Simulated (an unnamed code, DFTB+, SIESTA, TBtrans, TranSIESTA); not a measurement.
**Transport through 1,7-heptanediamine between two Ag chains**

Aim: how much does the transmission of 1,7-heptanediamine between two Ag chains hang on the level of theory, and what does each level cost? The current runs along the third cell vector; the first and last atoms are layers of the leads.

Main program and level: SIESTA 5.4.2, TranSIESTA 5.4.2, TBtrans 5.4.2, the unnamed code and DFTB+ 25.1; PBE, numerical atomic orbitals (DZP), PseudoDojo norm-conserving files converted to PSML; other levels are named step by step, in the first sound run; inputs show where later runs differ.

## Step 1: Set-up

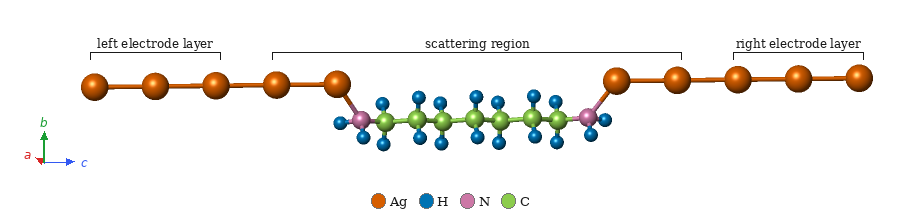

Start, viewed from the side, with the c axis across the page; silver orange, hydrogen blue, nitrogen pink, carbon green.

The cell holds 37 atoms: 10 Ag, 18 H, 2 N and 7 C. Its edges and angles: a = 11.091 Å, b = 12.077 Å, c = 36.204 Å, α = 90.0°, β = 90.0°, γ = 90.0°. Regions: left electrode layer, 3 atoms (3 Ag); scattering region, 31 atoms (4 Ag, 18 H, 2 N and 7 C); right electrode layer, 3 atoms (3 Ag). Vacuum lies along a and b. The structure's axis is c.

As a file:

```xyz
37
Lattice="11.0907 0.0000 0.0000 0.0000 12.0766 0.0000 0.0000 0.0000 36.2039" Properties=species:S:1:pos:R:3
Ag    5.5453    6.0383    1.3300
Ag    5.5453    6.0383    3.9900
Ag    5.5453    6.0383    6.6500
Ag    5.5453    6.0383    9.3100
Ag    5.5453    6.0383   11.9700
H     6.7785    4.2487   12.2944
H     5.4729    3.7117   13.1114
N     6.2105    4.4149   13.1241
H     7.4936    3.2500   14.2993
H     7.8387    4.9855   14.3026
C     7.0329    4.2438   14.3158
C     6.1842    4.4121   15.5750
H     5.7163    5.4047   15.5773
H     5.3731    3.6729   15.5788
H     7.8407    4.9842   16.8388
C     7.0305    4.2448   16.8388
H     7.4980    3.2526   16.8390
H     5.3739    3.6731   18.1020
C     6.1842    4.4124   18.1020
H     5.7167    5.4046   18.1020
H     7.4980    3.2526   19.3650
C     7.0305    4.2448   19.3651
H     7.8407    4.9841   19.3651
H     5.3731    3.6729   20.6251
H     5.7162    5.4047   20.6266
C     6.1842    4.4121   20.6290
C     7.0329    4.2438   21.8881
H     7.8387    4.9855   21.9013
H     7.4936    3.2500   21.9047
N     6.2105    4.4149   23.0798
H     5.4729    3.7117   23.0925
H     6.7785    4.2487   23.9095
Ag    5.5453    6.0383   24.2339
Ag    5.5453    6.0383   26.8939
Ag    5.5453    6.0383   29.5539
Ag    5.5453    6.0383   32.2139
Ag    5.5453    6.0383   34.8739
```

## Step 2: One principal layer of the lead

The half-infinite leads enter through self-energies, which come from the Hamiltonian of one bulk principal layer. This run also gives the lead's Fermi level, to which the junction is matched.

ELEC.fdf

```
SystemLabel ELEC
NumberOfAtoms 3
NumberOfSpecies 4
%block ChemicalSpeciesLabel
  1 47 Ag
  2 1 H
  3 7 N
  4 6 C
%endblock ChemicalSpeciesLabel
LatticeConstant 1.0 Ang
%block LatticeVectors
  11.090681 0.000000 0.000000
  0.000000 12.076592 0.000000
  0.000000 0.000000 7.980000
%endblock LatticeVectors
AtomicCoordinatesFormat Ang
%block AtomicCoordinatesAndAtomicSpecies
  5.545340 6.038296 1.330000 1
  5.545340 6.038296 3.990000 1
  5.545340 6.038296 6.650000 1
%endblock AtomicCoordinatesAndAtomicSpecies
XC.Functional GGA
XC.Authors PBE
PAO.BasisSize DZP
PAO.EnergyShift 0.01 Ry
PAO.SplitNorm 0.15
Mesh.Cutoff 300 Ry
ElectronicTemperature 300 K
Spin non-polarized
MaxSCFIterations 200
SCF.MustConverge true
SCF.DM.Tolerance 0.0001
SCF.H.Tolerance 0.001 eV
SCF.Mixer.Method Pulay
SCF.Mixer.Weight 0.1
SCF.Mixer.History 10
WriteMullikenPop 1
%block kgrid.MonkhorstPack
  1 0 0 0.0
  0 1 0 0.0
  0 0 38 0.0
%endblock kgrid.MonkhorstPack
Diag.ParallelOverK true
TS.HS.Save true
TS.DE.Save true
```

Started as:

```
$ OMP_NUM_THREADS=1 mpirun -n 2 siesta ELEC.fdf > dzp.lead.out
```

The log of the run:

```text
[set-up: chosen lines alone; mixer, timer, moment and ruler lines and repeats of a warning are left out throughout]
                           *  WELCOME TO SIESTA  *
reinit: Reading from file ELEC.fdf
reinit: System Label: ELEC
Semicore shell(s) with  8 electrons included in the valence for Ag
%block PAO.Basis                 # Define Basis set
# WARNING: This information might be incomplete!
Ag                    5                    # Species label, number of l-shells
 n=4   0   1                         # n, l, Nzeta
   2.481
   1.000
 n=5   0   2                         # n, l, Nzeta
   6.899      5.057
   1.000      1.000
 n=4   1   1                         # n, l, Nzeta
   2.799
   1.000
 n=5   1   1                         # n, l, Nzeta
   6.899
   1.000
 n=4   2   2                         # n, l, Nzeta
   4.369      2.859
   1.000      1.000
H                     1                    # Species label, number of l-shells
 n=1   0   2 P   1                   # n, l, Nzeta, Polarization, NzetaPol
   5.233      3.529
   1.000      1.000
N                     2                    # Species label, number of l-shells
 n=2   0   2                         # n, l, Nzeta
   3.944      2.617
   1.000      1.000
 n=2   1   2 P   1                   # n, l, Nzeta, Polarization, NzetaPol
   4.781      3.167
   1.000      1.000
C                     2                    # Species label, number of l-shells
 n=2   0   2                         # n, l, Nzeta
   4.484      3.048
   1.000      1.000
 n=2   1   2 P   1                   # n, l, Nzeta, Polarization, NzetaPol
   5.436      3.692
   1.000      1.000
%endblock PAO.Basis
siesta: System type = chain
initatomlists: Number of atoms, orbitals, and projectors:      3    57    54
redata: Spin configuration                          = none
redata: Mesh Cutoff                                 =   300.0000 Ry
redata: Max. number of SCF Iter                     =      200
Total number of electrons:    57.000000
siesta: k-grid: Number of k-points = 20
Attempting to read DM from file... Failed...
InitMesh: MESH = 120 x 128 x 90 = 1382400
InitMesh: Mesh cutoff (required, used) =   300.000   310.480 Ry
[...]
iscf     Eharris(eV)        E_KS(eV)     FreeEng(eV)     dDmax    Ef(eV) dHmax(eV)
   scf:    1   -12604.166509   -12630.587290   -12630.607902  1.592523 -2.130432 16.294287
   scf:    2   -12648.560270   -12640.744695   -12640.755453  0.779216 -3.235422  8.903447
   scf:    3   -12646.078741   -12643.831373   -12643.833979  0.339068 -3.770916  3.560370
   scf:    4   -12644.610770   -12644.355827   -12644.358338  0.166088 -4.109050  0.269714
   scf:    5   -12644.359241   -12644.357688   -12644.360204  0.007556 -4.150203  0.128878
   scf:    6   -12644.358566   -12644.358212   -12644.360732  0.005809 -4.184239  0.021025
   scf:    7   -12644.358239   -12644.358230   -12644.360749  0.001095 -4.188181  0.001081
mix: Pulay -- inversion failed, > SVD [rank/size] 4 / 6
   scf:    8   -12644.358230   -12644.358230   -12644.360749  0.000030 -4.188235  0.000478
SCF Convergence by DM+H criterion
max |DM_out - DM_in|         :     0.0000301280
max |H_out - H_in|      (eV) :     0.0004777469
SCF cycle converged after 8 iterations
[...]
siesta: E_KS(eV) =           -12644.3582
[...]
Max    0.000001    constrained
[...]
siesta: Final energy (eV):
siesta:  Band Struct. =   -1813.877723
siesta:       Kinetic =    4360.586912
siesta:       Hartree =   10846.298396
siesta:         Edftu =       0.000000
siesta:       Eso     =       0.000000
siesta:    Ext. field =       0.000000
siesta:         Exch. =   -1791.402105
siesta:         Corr. =    -100.484435
siesta:     Bulk bias =       0.000000
siesta:   Exch.-corr. =   -1891.886540
siesta:  Ion-electron =  -26283.652640
siesta:       Ion-ion =     324.295642
siesta:       Ekinion =       0.000000
siesta: D3 dispersion =       0.000000
siesta:         Total =  -12644.358230
siesta:         Fermi =      -4.188235
[...]
WARNING: BASIS_ENTHALPY and BASIS_HARRIS_ENTHALPY files are deprecated. They will be removed in future releases.
[...]
Mulliken Atomic Populations:
Atom #   charge [q] valence [e]  Species
     1     0.000000   19.000000  Ag
     2    -0.000000   19.000000  Ag
     3    -0.000000   19.000000  Ag
--------------------
 Total     0.000000
[...]
Job completed
Job completed
```

It took 7 s on 2 MPI ranks of Intel Xeon 6975P-C (Granite Rapids), shared host; peak memory 0.46 GiB.

This step gave:

```yaml
free_energy: -12644.3607 eV
fermi_energy: -4.188 eV
orbitals: 57
largest_coupling_past_the_next_principal_layer: 0 eV
```

SIESTA lists orbital radii in bohr. The longest on the lead's atoms, 6.90 bohr, is 3.65 Å, so two such orbitals overlap up to 7.30 Å; the nearest atoms of layers two apart are 10.64 Å apart. The projectors of the pseudopotentials let the Hamiltonian reach a little farther than the overlap.

A principal layer may touch only the next one. The stored Hamiltonian has no element past the next layer.

## Step 3: The junction at zero bias

This step: PBE, numerical atomic orbitals (DZP), PseudoDojo norm-conserving files converted to PSML; open system by non-equilibrium Green functions (TranSIESTA 5.4.2).

Now the junction itself. A periodic cycle gives a start, then the density is found from Green functions with open boundaries, summed on a complex contour that starts below the deepest valence shell.

DEV.fdf

```
SystemLabel DEV
NumberOfAtoms 37
NumberOfSpecies 4
%block ChemicalSpeciesLabel
  1 47 Ag
  2 1 H
  3 7 N
  4 6 C
%endblock ChemicalSpeciesLabel
LatticeConstant 1.0 Ang
%block LatticeVectors
  11.090681 0.000000 0.000000
  0.000000 12.076592 0.000000
  0.000000 0.000000 36.203921
%endblock LatticeVectors
AtomicCoordinatesFormat Ang
%block AtomicCoordinatesAndAtomicSpecies
  5.545340 6.038296 1.330000 1
  5.545340 6.038296 3.990000 1
  5.545340 6.038296 6.650000 1
  5.545340 6.038296 9.310000 1
  5.545340 6.038296 11.970000 1
  6.778488 4.248689 12.294445 2
  5.472885 3.711703 13.111410 2
  6.210537 4.414883 13.124142 3
  7.493629 3.250004 14.299252 2
  7.838702 4.985527 14.302644 2
  7.032924 4.243836 14.315846 4
  6.184202 4.412084 15.574966 4
  5.716254 5.404706 15.577282 2
  5.373071 3.672938 15.578782 2
  7.840681 4.984150 16.838829 2
  7.030514 4.244783 16.838831 4
  7.498026 3.252577 16.838953 2
  5.373927 3.673132 18.101959 2
  6.184176 4.412373 18.101960 4
  5.716746 5.404585 18.101960 2
  7.498025 3.252576 19.364966 2
  7.030512 4.244781 19.365090 4
  7.840678 4.984149 19.365094 2
  5.373069 3.672930 20.625136 2
  5.716246 5.404698 20.626638 2
  6.184198 4.412078 20.628954 4
  7.032919 4.243832 21.888075 4
  7.838698 4.985522 21.901276 2
  7.493623 3.250000 21.904671 2
  6.210531 4.414881 23.079778 3
  5.472876 3.711704 23.092508 2
  6.778481 4.248685 23.909476 2
  5.545340 6.038296 24.233921 1
  5.545340 6.038296 26.893921 1
  5.545340 6.038296 29.553921 1
  5.545340 6.038296 32.213921 1
  5.545340 6.038296 34.873921 1
%endblock AtomicCoordinatesAndAtomicSpecies
XC.Functional GGA
XC.Authors PBE
PAO.BasisSize DZP
PAO.EnergyShift 0.01 Ry
PAO.SplitNorm 0.15
Mesh.Cutoff 300 Ry
ElectronicTemperature 300 K
Spin non-polarized
MaxSCFIterations 200
SCF.MustConverge true
SCF.DM.Tolerance 0.002
SCF.H.Tolerance 0.03 eV
TS.SCF.DM.Tolerance 0.0001
TS.SCF.H.Tolerance 2.205e-04 Ry
SCF.Mixer.Method Pulay
SCF.Mixer.Weight 0.1
SCF.Mixer.History 10
WriteMullikenPop 1
%block kgrid.MonkhorstPack
  1 0 0 0.0
  0 1 0 0.0
  0 0 5 0.0
%endblock kgrid.MonkhorstPack
%block TS.Elecs
  Left
  Right
%endblock TS.Elecs
%block TS.Elec.Left
  HS ELEC.TSHS
  DM-init bulk
  chemical-potential Left
  semi-inf-direction -A3
  electrode-position 1
  bulk true
  Eta 0.0001 eV
  Out-of-core true
  tbt.Out-of-core false
%endblock TS.Elec.Left
%block TS.Elec.Right
  HS ELEC.TSHS
  DM-init bulk
  chemical-potential Right
  semi-inf-direction +A3
  electrode-position end -1
  bulk true
  Eta 0.0001 eV
  Out-of-core true
  tbt.Out-of-core false
%endblock TS.Elec.Right
%block TS.ChemPots
  Left
  Right
%endblock TS.ChemPots
%block TS.ChemPot.Left
  mu V/2
  contour.eq
    begin
      C-Left
      T-Left
    end
%endblock TS.ChemPot.Left
%block TS.Contour.C-Left
  part circle
  from -110.0 eV + V/2 to -10 kT + V/2
  points 40
  method g-legendre
%endblock TS.Contour.C-Left
%block TS.Contour.T-Left
  part tail
  from prev to inf
  points 10
  method g-fermi
%endblock TS.Contour.T-Left
%block TS.ChemPot.Right
  mu -V/2
  contour.eq
    begin
      C-Right
      T-Right
    end
%endblock TS.ChemPot.Right
%block TS.Contour.C-Right
  part circle
  from -110.0 eV - V/2 to -10 kT - V/2
  points 40
  method g-legendre
%endblock TS.Contour.C-Right
%block TS.Contour.T-Right
  part tail
  from prev to inf
  points 10
  method g-fermi
%endblock TS.Contour.T-Right
TS.Elecs.Neglect.Principal true
TS.Contours.Eq.Pole 2.5 eV
%block TS.Contours.nEq
  neq
%endblock TS.Contours.nEq
%block TS.Contour.nEq.neq
  part line
  from -|V|/2 - 5 kT to |V|/2 + 5 kT
  delta 0.02 eV
  method mid-rule
%endblock TS.Contour.nEq.neq
SaveElectrostaticPotential true
DM.UseSaveDM true
SolutionMethod transiesta
TS.Voltage 0 eV
TS.SCF.dQ.Converge false
TS.Contours.nEq.Eta 0.005 eV
```

Started as:

```
$ OMP_NUM_THREADS=1 mpirun -n 2 siesta DEV.fdf > dzp.scf0.out
```

The log of the run:

```text
[set-up: chosen lines alone; mixer, timer, moment and ruler lines and repeats of a warning are left out throughout]
                           *  WELCOME TO SIESTA  *
reinit: Reading from file DEV.fdf
reinit: System Label: DEV
Semicore shell(s) with  8 electrons included in the valence for Ag
# WARNING: This information might be incomplete!
siesta: System type = chain
initatomlists: Number of atoms, orbitals, and projectors:     37   397   342
redata: Spin configuration                          = none
redata: Mesh Cutoff                                 =   300.0000 Ry
redata: Max. number of SCF Iter                     =      200
Total number of electrons:   246.000000
siesta: k-grid: Number of k-points = 3
ts: Voltage                                         =    0.0000 Volts
ts: Electronic temperature                          =  300.000000 K
ts: Solution method                                 =    BTD
ts:           >> Electrodes <<
ts: >> Left
ts:   Semi-infinite direction for electrode         = negative wrt. E3
ts:   Chemical shift                                =    0.000000 eV
ts:   Electronic temperature                        =  300.000000 K
ts:   Bulk H, S in electrode region                 =    T
ts: >> Right
ts:   Semi-infinite direction for electrode         = positive wrt. E3
ts:   Chemical shift                                =    0.000000 eV
ts:   Electronic temperature                        =  300.000000 K
ts:   Bulk H, S in electrode region                 =    T
ts:            >> Residual contour <<
ts:    Number of poles                              =   16
ts:          >> Equilibrium contour <<
 Left principal cell is perfect!
 Right principal cell is perfect!
Attempting to read DM, EDM from TSDE file... Failed...
Attempting to read DM from file... Failed...
transiesta: Initialization run using siesta
InitMesh: MESH = 120 x 128 x 384 = 5898240
InitMesh: Mesh cutoff (required, used) =   300.000   310.480 Ry
[...]
iscf     Eharris(eV)        E_KS(eV)     FreeEng(eV)     dDmax    Ef(eV) dHmax(eV)
   scf:    1   -44017.328487   -44095.533709   -44095.560801  1.912669 -2.084863 26.590402
   scf:    2   -44154.945380   -44130.422555   -44130.428264  0.825069 -3.032979 10.003120
   scf:    3   -44145.748945   -44138.616016   -44138.616088  0.239268 -3.363693  6.573728
   scf:    4   -44149.293521   -44145.391260   -44145.391327  0.299296 -3.840429  1.422994
   scf:    5   -44145.836673   -44145.658750   -44145.658825  0.057682 -3.955977  0.735339
   scf:    6   -44145.795133   -44145.743732   -44145.743828  0.070685 -4.034055  0.371552
   scf:    7   -44145.747598   -44145.753833   -44145.753930  0.025606 -3.999104  0.381422
   scf:    8   -44145.770075   -44145.762734   -44145.762835  0.019216 -4.018120  0.207946
   scf:    9   -44145.765484   -44145.764647   -44145.764748  0.005698 -4.031176  0.040413
   scf:   10   -44145.765183   -44145.764963   -44145.765063  0.001757 -4.034436  0.013547
SCF Convergence by DM+H criterion
max |DM_out - DM_in|         :     0.0017567581
max |H_out - H_in|      (eV) :     0.0135468660
SCF cycle converged after 10 iterations
[...]
*  WELCOME TO TRANSIESTA  *
[...]
transiesta: Initializing bulk DM in electrodes.
[...]
transiesta: Charge distribution, target =    246.00000
Total charge                  [Q]  :    245.79126
Device                        [D]  :    131.55103
Left                          [E1] :    56.64804
Left                 / device [C1] :     0.29609
Right                         [E2] :    56.64804
Right                / device [C2] :     0.29609
Other                         [O]  :      0.35196
Excess charge                [dQ]  : -2.08743E-01
ts-q:         D        E1        C1        E2        C2         dQ
ts-q:   131.616    56.648     0.328    56.648     0.328 -0.807E-01
[...]
iscf     Eharris(eV)        E_KS(eV)     FreeEng(eV)     dDmax    Ef(eV) dHmax(eV)
ts-scf:    1   -52542.537386   -52540.728236   -52540.728236  0.053658 -4.034436  0.639734
ts-q:   131.546    56.648     0.323    56.648     0.323 -0.160E+00
ts-scf:    2   -52539.801081   -52540.291502   -52540.291502  0.020217 -4.034436  0.358791
ts-q:   131.474    56.648     0.318    56.648     0.318 -0.243E+00
ts-scf:    3   -52539.268009   -52539.810047   -52539.810047  0.022168 -4.034436  0.210590
ts-q:   131.460    56.648     0.317    56.648     0.317 -0.259E+00
ts-scf:    4   -52539.681389   -52539.752210   -52539.752210  0.017533 -4.034436  0.132281
ts-q:   131.467    56.648     0.322    56.648     0.322 -0.241E+00
ts-scf:    5   -52540.161911   -52539.951818   -52539.951818  0.006881 -4.034436  0.040833
ts-q:   131.479    56.648     0.322    56.648     0.322 -0.229E+00
ts-scf:    6   -52540.100969   -52540.022217   -52540.022217  0.004664 -4.034436  0.053731
ts-q:   131.469    56.648     0.323    56.648     0.323 -0.237E+00
ts-scf:    7   -52539.984159   -52540.005998   -52540.005998  0.002923 -4.034436  0.018268
ts-q:   131.471    56.648     0.323    56.648     0.323 -0.235E+00
ts-scf:    8   -52540.005135   -52540.005084   -52540.005084  0.000744 -4.034436  0.003443
ts-q:   131.471    56.648     0.323    56.648     0.323 -0.236E+00
ts-scf:    9   -52539.985727   -52539.995631   -52539.995631  0.000273 -4.034436  0.003604
ts-q:   131.471    56.648     0.323    56.648     0.323 -0.236E+00
ts-scf:   10   -52540.001750   -52539.998579   -52539.998579  0.000187 -4.034436  0.000594
ts-q:   131.471    56.648     0.323    56.648     0.323 -0.235E+00
ts-scf:   11   -52539.999406   -52539.998963   -52539.998963  0.000048 -4.034436  0.000049
SCF Convergence by DM+H criterion
max |DM_out - DM_in|         :     0.0000484911
max |H_out - H_in|      (eV) :     0.0000486209
     Q(TS) - Q(dev)          :    -0.2354844425
SCF cycle converged after 11 iterations
[...]
siesta: E_KS(eV) =           -44145.7601
[...]
Max    1.461061    constrained
[...]
Max    1.461061    constrained
[...]
transiesta: Charge distribution, target =    246.00000
Total charge                  [Q]  :    245.76452
Device                        [D]  :    131.47096
Left                          [E1] :    56.64804
Left                 / device [C1] :     0.32276
Right                         [E2] :    56.64804
Right                / device [C2] :     0.32276
Other                         [O]  :      0.35196
Excess charge                [dQ]  : -2.35484E-01
[...]
siesta: Final energy (eV):
siesta:  Band Struct. =   -6867.465570
siesta:       Kinetic =   15981.212590
siesta:       Hartree =   40524.534193
siesta:         Edftu =       0.000000
siesta:       Eso     =       0.000000
siesta:    Ext. field =       0.000000
siesta:         Exch. =   -6660.907838
siesta:         Corr. =    -396.095181
siesta:     Bulk bias =       0.000000
siesta:   Exch.-corr. =   -7057.003018
siesta:  Ion-electron =  -97761.359944
siesta:       Ion-ion =    4166.856124
siesta:       Ekinion =       0.000000
siesta: D3 dispersion =       0.000000
siesta:         Total =  -44145.760055
ts:         E-dN  =       0.000000
ts:     Band Stru =   -3234.351076
ts:       Kinetic =    7261.348012
ts:      Ion-elec =  -97435.734274
ts:         Total =  -52539.998963
siesta:         Fermi =      -4.034436
[...]
WARNING: BASIS_ENTHALPY and BASIS_HARRIS_ENTHALPY files are deprecated. They will be removed in future releases.
[...]
dhscf: Vacuum level (max, mean) =    0.037360   -0.616320 eV
[...]
Job completed
Job completed
```

Run time: 47 s. Hardware: 2 MPI ranks; peak memory 1.2 GiB.

This step gave:

| Item | Value |
| --- | --- |
| orbitals | 397 |
| excess charge of the open region | -0.235 e |

The open region is not held to a fixed charge; it ends 0.23 electron under neutrality, which is much: levels can be shifted. The largest force on an atom between the electrode layers and over 3 Å from them is 2.0 eV/Å, so this geometry lies well off its minimum at this level.

(Continued in part 2 of 5.)

[Logs are printed without paths, hosts, clocks, repeated set-up lines and the standing remarks that a program may print on its own settings, such as how far it seeks lower states.]

[Hosts, paths, dates, database ids (printed as entryN), source tags and the programs' standing remarks are cut or masked in the printed files.]

[The hand estimate by Mott's formula is printed only where it lies within 25 % of the full integral.]
